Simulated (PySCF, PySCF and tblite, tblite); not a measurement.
# C3H11ClGeSi: conformers and averaged spectra

Which conformers does C3H11ClGeSi (`CC[Si@@H]([GeH3])CCl`) populate, and what do their averaged NMR parameters look like?

Programs: PySCF 2.14.0 with density-fitted response routines of our own, and tblite 0.8.0. All values are computed, except where a source is named. Atoms count from 0 throughout.

## 1. The starting structure

17 atoms, charge 0, multiplicity 1; geometry from: UFF geometry.

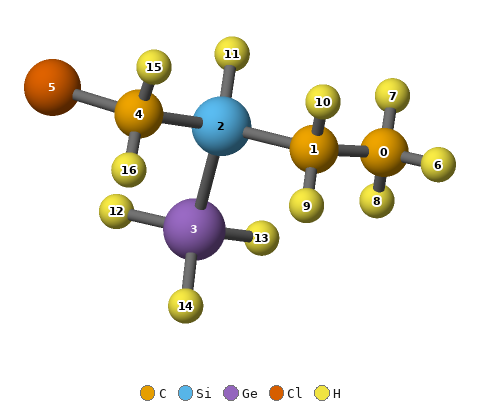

The starting geometry (carbon amber, silicon blue, germanium purple, chlorine orange, hydrogen yellow), atoms numbered.

## 2. GFN2-xTB relaxation, conformer 1

Job settings and geometry (Å):

```
{"job": {"xc": "GFN2-xTB", "basis": "xTB", "kind": "relax"}, "charge": 0, "multiplicity": 1}
C     -0.551100     2.244900     0.185000
C      0.335300     1.275400    -0.569200
Si     0.483800    -0.362700     0.359200
Ge    -1.593900    -1.390100     0.405600
C      1.696700    -1.460000    -0.521100
Cl     1.912200    -2.968100     0.383500
H     -0.600900     3.211600    -0.372700
H     -0.153200     2.448300     1.207700
H     -1.585500     1.839100     0.267500
H     -0.075400     1.080700    -1.568900
H      1.353000     1.705600    -0.662300
H      0.940000    -0.116200     1.729100
H     -1.464900    -2.763200     1.142300
H     -2.595100    -0.502800     1.178100
H     -2.095300    -1.609700    -1.034500
H      2.668800    -0.932200    -0.598300
H      1.318300    -1.688400    -1.540900
```

Command:

```console
OMP_NUM_THREADS=1 python ens_run.py task.json out
```

The driver reads the study from task.json and runs its stages one after another.

Output:

```text
step      E/eV     max force
  0    -549.97723    1.304
  1    -550.08150    0.773
  2    -550.14590    0.567
  3    -550.18107    0.516
  4    -550.20591    0.384
  5    -550.21986    0.349
  6    -550.23451    0.421
  7    -550.24856    0.420
  8    -550.26032    0.270
  9    -550.26728    0.218
 10    -550.27107    0.131
 11    -550.27319    0.121
 12    -550.27531    0.118
 13    -550.27732    0.100
 14    -550.27883    0.104
 15    -550.27976    0.066
 16    -550.28041    0.070
 17    -550.28106    0.077
 18    -550.28181    0.077
 19    -550.28262    0.077
 20    -550.28349    0.074
 21    -550.28451    0.113
 22    -550.28566    0.127
 23    -550.28664    0.084
 24    -550.28720    0.051
 25    -550.28748    0.041
 26    -550.28775    0.058
 27    -550.28818    0.078
 28    -550.28885    0.083
 29    -550.28969    0.083
 30    -550.29049    0.077
 31    -550.29125    0.079
 32    -550.29214    0.075
 33    -550.29317    0.082
 34    -550.29425    0.072
 35    -550.29512    0.071
 36    -550.29574    0.067
 37    -550.29625    0.064
 38    -550.29676    0.071
 39    -550.29724    0.062
 40    -550.29760    0.046
 41    -550.29788    0.046
 42    -550.29810    0.050
 43    -550.29833    0.054
 44    -550.29861    0.051
 45    -550.29899    0.059
 46    -550.29953    0.075
 47    -550.30018    0.065
 48    -550.30077    0.064
 49    -550.30126    0.065
 50    -550.30177    0.076
 51    -550.30234    0.099
 52    -550.30309    0.078
 53    -550.30390    0.047
 54    -550.30420    0.046
 55    -550.30485    0.072
 56    -550.30563    0.094
 57    -550.30681    0.103
 58    -550.30813    0.099
 59    -550.30833    0.187
 60    -550.31014    0.100
 61    -550.31109    0.092
 62    -550.31203    0.295
 63    -550.31490    0.136
 64    -550.31641    0.087
 65    -550.31665    0.304
 66    -550.31975    0.067
 67    -550.32098    0.070
 68    -550.32324    0.158
 69    -550.32436    0.056
 70    -550.32509    0.050
 71    -550.32633    0.048
 72    -550.32670    0.043
 73    -550.32723    0.044
 74    -550.32764    0.052
 75    -550.32812    0.053
 76    -550.32853    0.046
 77    -550.32890    0.041
 78    -550.32919    0.037
 79    -550.32919    0.037
 80    -550.32930    0.033
 81    -550.32971    0.025
 82    -550.32977    0.022
 83    -550.33004    0.028
 84    -550.33022    0.036
 85    -550.33044    0.040
 86    -550.33057    0.026
 87    -550.33067    0.026
 88    -550.33078    0.026
 89    -550.33092    0.039
 90    -550.33107    0.036
 91    -550.33120    0.025
 92    -550.33128    0.022
 93    -550.33138    0.033
 94    -550.33149    0.042
 95    -550.33160    0.031
 96    -550.33167    0.017
 97    -550.33172    0.018
 98    -550.33176    0.020
 99    -550.33180    0.021
100    -550.33186    0.025
101    -550.33190    0.020
102    -550.33195    0.027
103    -550.33200    0.027
104    -550.33204    0.015
105    -550.33208    0.013
106    -550.33210    0.015
107    -550.33213    0.020
108    -550.33217    0.018
109    -550.33220    0.015
110    -550.33223    0.018
111    -550.33226    0.022
112    -550.33230    0.020
113    -550.33233    0.014
114    -550.33237    0.016
115    -550.33239    0.014
116    -550.33242    0.016
117    -550.33246    0.015
118    -550.33249    0.015
119    -550.33253    0.012
120    -550.33257    0.018
121    -550.33260    0.016
122    -550.33262    0.012
123    -550.33264    0.010
124    -550.33266    0.011
125    -550.33268    0.015
126    -550.33270    0.013
127    -550.33272    0.010
128    -550.33273    0.009
129    -550.33275    0.010
130    -550.33276    0.010
131    -550.33277    0.008
132    -550.33278    0.006
133    -550.33279    0.006
134    -550.33280    0.006
135    -550.33280    0.008
136    -550.33281    0.008
137    -550.33282    0.007
138    -550.33282    0.006
139    -550.33283    0.009
140    -550.33284    0.009
141    -550.33285    0.010
142    -550.33285    0.009
143    -550.33286    0.008
144    -550.33288    0.009
145    -550.33289    0.012
146    -550.33291    0.010
147    -550.33292    0.011
148    -550.33293    0.012
149    -550.33295    0.013
150    -550.33297    0.015
151    -550.33301    0.019
152    -550.33305    0.017
153    -550.33309    0.014
154    -550.33313    0.016
155    -550.33318    0.018
156    -550.33326    0.026
157    -550.33336    0.028
158    -550.33343    0.019
159    -550.33347    0.013
160    -550.33350    0.013
161    -550.33353    0.015
162    -550.33357    0.018
163    -550.33360    0.014
164    -550.33363    0.013
165    -550.33365    0.013
166    -550.33367    0.016
167    -550.33371    0.017
168    -550.33373    0.011
169    -550.33375    0.011
170    -550.33377    0.012
171    -550.33379    0.016
172    -550.33382    0.018
173    -550.33385    0.015
174    -550.33388    0.015
175    -550.33391    0.020
176    -550.33396    0.028
177    -550.33400    0.027
178    -550.33404    0.017
179    -550.33406    0.011
180    -550.33408    0.013
181    -550.33410    0.018
182    -550.33412    0.015
183    -550.33413    0.008
184    -550.33413    0.005
185    -550.33414    0.008
186    -550.33414    0.010
187    -550.33415    0.008
188    -550.33415    0.005
189    -550.33416    0.004
190    -550.33416    0.006
191    -550.33416    0.008
192    -550.33417    0.007
193    -550.33418    0.007
194    -550.33419    0.008
195    -550.33420    0.010
196    -550.33421    0.012
197    -550.33422    0.010
198    -550.33423    0.007
199    -550.33423    0.007
200    -550.33424    0.006
201    -550.33424    0.008
202    -550.33425    0.007
203    -550.33425    0.004
204    -550.33426    0.004
```

It took 1.6 s on 1 thread of Arm Neoverse V1, shared host.

Gain 0.357 eV; displacement 0.38 Å root mean square.

GFN2-xTB relaxation, conformer 2:

Job settings and geometry (Å):

```
{"job": {"xc": "GFN2-xTB", "basis": "xTB", "kind": "relax"}, "charge": 0, "multiplicity": 1}
C     -2.288600    -0.196800    -0.030700
C     -1.112600     0.485300    -0.709700
Si     0.408400     0.455200     0.419200
Ge     1.097600    -1.712700     0.754000
C      1.779800     1.442700    -0.358600
Cl     2.210500     0.739100    -1.943300
H     -2.550900     0.326800     0.915900
H     -2.064300    -1.255900     0.184800
H     -3.172300    -0.150600    -0.704000
H     -0.868800    -0.046900    -1.642300
H     -1.366500     1.534100    -0.933900
H      0.049900     1.064100     1.710600
H     -0.033700    -2.516700     1.476600
H      1.426800    -2.374300    -0.607700
H      2.365100    -1.706800     1.652900
H      2.663800     1.429600     0.314100
H      1.448900     2.495800    -0.507700
```

Output:

```text
step      E/eV     max force
  0    -549.98458    1.378
  1    -550.07962    0.762
  2    -550.14321    0.621
  3    -550.18003    0.597
  4    -550.20694    0.398
  5    -550.22230    0.292
  6    -550.23824    0.496
  7    -550.25159    0.483
  8    -550.26374    0.294
  9    -550.27073    0.235
 10    -550.27425    0.117
 11    -550.27599    0.135
 12    -550.27761    0.129
 13    -550.27917    0.088
 14    -550.28025    0.077
 15    -550.28081    0.048
 16    -550.28115    0.051
 17    -550.28149    0.048
 18    -550.28186    0.048
 19    -550.28225    0.060
 20    -550.28273    0.068
 21    -550.28346    0.110
 22    -550.28456    0.137
 23    -550.28583    0.119
 24    -550.28686    0.073
 25    -550.28758    0.060
 26    -550.28824    0.070
 27    -550.28917    0.099
 28    -550.29040    0.104
 29    -550.29154    0.070
 30    -550.29237    0.058
 31    -550.29324    0.070
 32    -550.29441    0.102
 33    -550.29577    0.125
 34    -550.29713    0.105
 35    -550.29835    0.082
 36    -550.29953    0.093
 37    -550.30079    0.088
 38    -550.30199    0.096
 39    -550.30288    0.084
 40    -550.30360    0.071
 41    -550.30433    0.065
 42    -550.30453    0.104
 43    -550.30552    0.074
 44    -550.30604    0.052
 45    -550.30669    0.047
 46    -550.30721    0.058
 47    -550.30800    0.083
 48    -550.30896    0.085
 49    -550.31009    0.085
 50    -550.31122    0.085
 51    -550.31243    0.094
 52    -550.31374    0.082
 53    -550.31488    0.096
 54    -550.31579    0.107
 55    -550.31706    0.072
 56    -550.31881    0.093
 57    -550.32015    0.071
 58    -550.32267    0.100
 59    -550.32467    0.089
 60    -550.32596    0.084
 61    -550.32711    0.096
 62    -550.32814    0.074
 63    -550.33010    0.087
 64    -550.33097    0.103
 65    -550.33251    0.090
 66    -550.33335    0.071
 67    -550.33398    0.056
 68    -550.33433    0.048
 69    -550.33460    0.041
 70    -550.33481    0.032
 71    -550.33481    0.032
 72    -550.33487    0.025
 73    -550.33494    0.021
 74    -550.33498    0.024
 75    -550.33507    0.027
 76    -550.33514    0.021
 77    -550.33522    0.019
 78    -550.33530    0.022
 79    -550.33540    0.027
 80    -550.33548    0.027
 81    -550.33555    0.018
 82    -550.33558    0.014
 83    -550.33561    0.014
 84    -550.33565    0.016
 85    -550.33568    0.020
 86    -550.33572    0.016
 87    -550.33575    0.013
 88    -550.33578    0.013
 89    -550.33581    0.015
 90    -550.33584    0.017
 91    -550.33587    0.014
 92    -550.33589    0.013
 93    -550.33592    0.016
 94    -550.33596    0.024
 95    -550.33601    0.027
 96    -550.33606    0.021
 97    -550.33611    0.015
 98    -550.33616    0.016
 99    -550.33620    0.020
100    -550.33624    0.018
101    -550.33626    0.012
102    -550.33628    0.010
103    -550.33629    0.009
104    -550.33631    0.011
105    -550.33632    0.012
106    -550.33634    0.010
107    -550.33635    0.011
108    -550.33637    0.010
109    -550.33638    0.011
110    -550.33639    0.011
111    -550.33641    0.009
112    -550.33642    0.009
113    -550.33644    0.012
114    -550.33646    0.013
115    -550.33647    0.010
116    -550.33649    0.008
117    -550.33650    0.008
118    -550.33651    0.010
119    -550.33652    0.009
120    -550.33653    0.012
121    -550.33655    0.012
122    -550.33657    0.013
123    -550.33658    0.012
124    -550.33660    0.010
125    -550.33661    0.014
126    -550.33663    0.012
127    -550.33665    0.012
128    -550.33666    0.007
129    -550.33667    0.007
130    -550.33667    0.006
131    -550.33668    0.010
132    -550.33669    0.009
133    -550.33670    0.006
134    -550.33670    0.005
135    -550.33670    0.007
136    -550.33671    0.010
137    -550.33672    0.010
138    -550.33673    0.007
139    -550.33674    0.007
140    -550.33674    0.007
141    -550.33675    0.010
142    -550.33676    0.010
143    -550.33677    0.008
144    -550.33678    0.009
145    -550.33679    0.010
146    -550.33680    0.013
147    -550.33683    0.015
148    -550.33685    0.012
149    -550.33687    0.008
150    -550.33688    0.010
151    -550.33691    0.016
152    -550.33693    0.017
153    -550.33695    0.012
154    -550.33696    0.005
155    -550.33696    0.005
156    -550.33696    0.008
157    -550.33697    0.006
158    -550.33697    0.004
```

Wall time 1.2 s (1 thread of Arm Neoverse V1, shared host).

Relaxing gained 0.352 eV and moved the atoms by 0.39 Å on average (rms).

## 3. GFN2-xTB relaxation, conformer 3

Job settings and geometry (Å):

```
{"job": {"xc": "GFN2-xTB", "basis": "xTB", "kind": "relax"}, "charge": 0, "multiplicity": 1}
C      1.865800    -0.254000    -0.794900
C      1.215100    -0.878300     0.427700
Si    -0.568000    -0.380600     0.627500
Ge    -0.733200     1.922900     0.895100
C     -1.558900    -0.900100    -0.871000
Cl    -3.290600    -0.583400    -0.604700
H      2.919700    -0.564700    -0.866800
H      1.830500     0.861300    -0.720200
H      1.336800    -0.583200    -1.714200
H      1.267900    -1.989900     0.359700
H      1.771600    -0.567800     1.343900
H     -1.134700    -1.045300     1.814200
H     -2.221000     2.305500     1.137600
H      0.116900     2.340000     2.128500
H     -0.202000     2.631800    -0.365600
H     -1.408600    -1.981200    -1.046500
H     -1.214300    -0.321000    -1.760300
```

Output:

```text
step      E/eV     max force
  0    -549.96351    1.370
  1    -550.07081    0.735
  2    -550.12960    0.528
  3    -550.16774    0.482
  4    -550.19460    0.357
  5    -550.20831    0.340
  6    -550.22263    0.395
  7    -550.23658    0.439
  8    -550.24804    0.280
  9    -550.25368    0.205
 10    -550.25650    0.125
 11    -550.25839    0.118
 12    -550.26057    0.112
 13    -550.26242    0.090
 14    -550.26361    0.072
 15    -550.26427    0.065
 16    -550.26473    0.060
 17    -550.26516    0.061
 18    -550.26560    0.055
 19    -550.26605    0.062
 20    -550.26657    0.067
 21    -550.26724    0.101
 22    -550.26808    0.135
 23    -550.26888    0.112
 24    -550.26945    0.048
 25    -550.26985    0.048
 26    -550.27029    0.082
 27    -550.27099    0.128
 28    -550.27199    0.137
 29    -550.27312    0.092
 30    -550.27417    0.084
 31    -550.27534    0.090
 32    -550.27696    0.160
 33    -550.27903    0.180
 34    -550.28115    0.118
 35    -550.28281    0.086
 36    -550.28403    0.076
 37    -550.28511    0.096
 38    -550.28616    0.087
 39    -550.28699    0.115
 40    -550.28749    0.077
 41    -550.28815    0.064
 42    -550.28884    0.049
 43    -550.28932    0.048
 44    -550.28977    0.049
 45    -550.29023    0.060
 46    -550.29077    0.064
 47    -550.29155    0.064
 48    -550.29252    0.068
 49    -550.29344    0.071
 50    -550.29426    0.068
 51    -550.29518    0.078
 52    -550.29640    0.086
 53    -550.29815    0.139
 54    -550.30037    0.172
 55    -550.30029    0.252
 56    -550.30492    0.185
 57    -550.30725    0.095
 58    -550.31008    0.090
 59    -550.31409    0.128
 60    -550.31663    0.117
 61    -550.31872    0.085
 62    -550.31957    0.114
 63    -550.32050    0.072
 64    -550.32147    0.061
 65    -550.32220    0.055
 66    -550.32278    0.045
 67    -550.32319    0.051
 68    -550.32359    0.048
 69    -550.32400    0.039
 70    -550.32400    0.039
 71    -550.32413    0.033
 72    -550.32437    0.033
 73    -550.32445    0.035
 74    -550.32465    0.024
 75    -550.32476    0.026
 76    -550.32491    0.026
 77    -550.32506    0.031
 78    -550.32522    0.026
 79    -550.32532    0.020
 80    -550.32538    0.023
 81    -550.32544    0.030
 82    -550.32550    0.027
 83    -550.32557    0.022
 84    -550.32561    0.016
 85    -550.32564    0.013
 86    -550.32567    0.015
 87    -550.32571    0.020
 88    -550.32576    0.020
 89    -550.32580    0.014
 90    -550.32583    0.014
 91    -550.32586    0.015
 92    -550.32590    0.020
 93    -550.32596    0.023
 94    -550.32603    0.026
 95    -550.32611    0.021
 96    -550.32619    0.027
 97    -550.32628    0.030
 98    -550.32637    0.026
 99    -550.32647    0.028
100    -550.32656    0.028
101    -550.32663    0.024
102    -550.32671    0.026
103    -550.32680    0.031
104    -550.32691    0.033
105    -550.32700    0.021
106    -550.32706    0.020
107    -550.32711    0.018
108    -550.32714    0.018
109    -550.32718    0.020
110    -550.32722    0.018
111    -550.32727    0.022
112    -550.32733    0.022
113    -550.32740    0.020
114    -550.32747    0.023
115    -550.32753    0.026
116    -550.32760    0.027
117    -550.32769    0.026
118    -550.32779    0.022
119    -550.32789    0.024
120    -550.32798    0.027
121    -550.32807    0.023
122    -550.32815    0.021
123    -550.32823    0.022
124    -550.32829    0.017
125    -550.32834    0.017
126    -550.32839    0.018
127    -550.32843    0.018
128    -550.32847    0.016
129    -550.32849    0.012
130    -550.32850    0.010
131    -550.32852    0.010
132    -550.32853    0.014
133    -550.32855    0.012
134    -550.32857    0.014
135    -550.32859    0.013
136    -550.32861    0.019
137    -550.32865    0.027
138    -550.32869    0.023
139    -550.32871    0.012
140    -550.32873    0.009
141    -550.32875    0.016
142    -550.32878    0.022
143    -550.32882    0.023
144    -550.32887    0.017
145    -550.32891    0.018
146    -550.32895    0.018
147    -550.32899    0.021
148    -550.32901    0.014
149    -550.32903    0.009
150    -550.32904    0.008
151    -550.32905    0.012
152    -550.32906    0.011
153    -550.32906    0.006
154    -550.32906    0.005
155    -550.32907    0.004
156    -550.32907    0.006
157    -550.32907    0.005
158    -550.32908    0.005
159    -550.32908    0.005
160    -550.32908    0.006
161    -550.32909    0.008
162    -550.32909    0.007
163    -550.32909    0.004
```

Wall time 1.3 s (1 thread of Arm Neoverse V1, shared host).

The energy fell by 0.366 eV, and the atoms moved 0.43 Å (root mean square).

GFN2-xTB relaxation, conformer 4:

Job settings and geometry (Å):

```
{"job": {"xc": "GFN2-xTB", "basis": "xTB", "kind": "relax"}, "charge": 0, "multiplicity": 1}
C      1.902500    -0.663800    -0.209700
C      0.919800    -0.795400     0.948200
Si    -0.762700    -0.102800     0.562600
Ge    -0.635000     2.180900     0.126000
C     -1.583600    -0.998200    -0.863200
Cl    -0.880200    -0.484600    -2.423800
H      1.556300    -1.273300    -1.071600
H      2.903700    -1.015300     0.105900
H      1.986100     0.397800    -0.520200
H      0.811200    -1.873700     1.227300
H      1.325900    -0.258700     1.836400
H     -1.621200    -0.292900     1.748300
H     -2.062300     2.736500    -0.103700
H      0.009600     2.883800     1.351300
H      0.238500     2.417500    -1.120100
H     -2.669000    -0.759300    -0.863400
H     -1.446500    -2.086800    -0.740100
```

Output:

```text
step      E/eV     max force
  0    -549.99151    1.301
  1    -550.08974    0.686
  2    -550.14564    0.527
  3    -550.18129    0.479
  4    -550.20849    0.356
  5    -550.22294    0.306
  6    -550.23827    0.399
  7    -550.25222    0.447
  8    -550.26347    0.285
  9    -550.26904    0.177
 10    -550.27174    0.124
 11    -550.27343    0.128
 12    -550.27528    0.115
 13    -550.27688    0.085
 14    -550.27798    0.065
 15    -550.27864    0.064
 16    -550.27910    0.054
 17    -550.27951    0.064
 18    -550.27997    0.057
 19    -550.28047    0.068
 20    -550.28106    0.078
 21    -550.28185    0.122
 22    -550.28298    0.176
 23    -550.28442    0.175
 24    -550.28590    0.107
 25    -550.28726    0.083
 26    -550.28861    0.127
 27    -550.29034    0.184
 28    -550.29232    0.176
 29    -550.29378    0.093
 30    -550.29466    0.082
 31    -550.29549    0.088
 32    -550.29656    0.131
 33    -550.29781    0.117
 34    -550.29893    0.076
 35    -550.29978    0.063
 36    -550.30056    0.090
 37    -550.30145    0.108
 38    -550.30248    0.109
 39    -550.30345    0.081
 40    -550.30445    0.078
 41    -550.30544    0.104
 42    -550.30624    0.081
 43    -550.30692    0.063
 44    -550.30754    0.056
 45    -550.30827    0.078
 46    -550.30926    0.094
 47    -550.31057    0.080
 48    -550.31201    0.087
 49    -550.31323    0.088
 50    -550.31401    0.097
 51    -550.31444    0.108
 52    -550.31559    0.073
 53    -550.31647    0.051
 54    -550.31750    0.052
 55    -550.31804    0.054
 56    -550.31851    0.041
 57    -550.31885    0.043
 58    -550.31942    0.068
 59    -550.31989    0.063
 60    -550.32034    0.046
 61    -550.32063    0.035
 62    -550.32063    0.035
 63    -550.32074    0.030
 64    -550.32104    0.022
 65    -550.32109    0.020
 66    -550.32121    0.021
 67    -550.32128    0.021
 68    -550.32138    0.024
 69    -550.32144    0.018
 70    -550.32148    0.011
 71    -550.32150    0.011
 72    -550.32153    0.020
 73    -550.32158    0.027
 74    -550.32163    0.024
 75    -550.32166    0.015
 76    -550.32168    0.014
 77    -550.32170    0.012
 78    -550.32172    0.017
 79    -550.32174    0.014
 80    -550.32175    0.008
 81    -550.32176    0.008
 82    -550.32178    0.013
 83    -550.32180    0.019
 84    -550.32183    0.017
 85    -550.32186    0.012
 86    -550.32188    0.011
 87    -550.32189    0.012
 88    -550.32191    0.015
 89    -550.32193    0.011
 90    -550.32195    0.009
 91    -550.32196    0.009
 92    -550.32197    0.010
 93    -550.32198    0.011
 94    -550.32200    0.012
 95    -550.32201    0.009
 96    -550.32202    0.006
 97    -550.32202    0.006
 98    -550.32203    0.007
 99    -550.32203    0.007
100    -550.32204    0.005
101    -550.32204    0.005
102    -550.32205    0.005
103    -550.32205    0.004
```

Run time: 0.81 s. Hardware: 1 thread of Arm Neoverse V1, shared host.

Gain 0.331 eV; displacement 0.29 Å root mean square.

(Continued in part 2 of 4.)
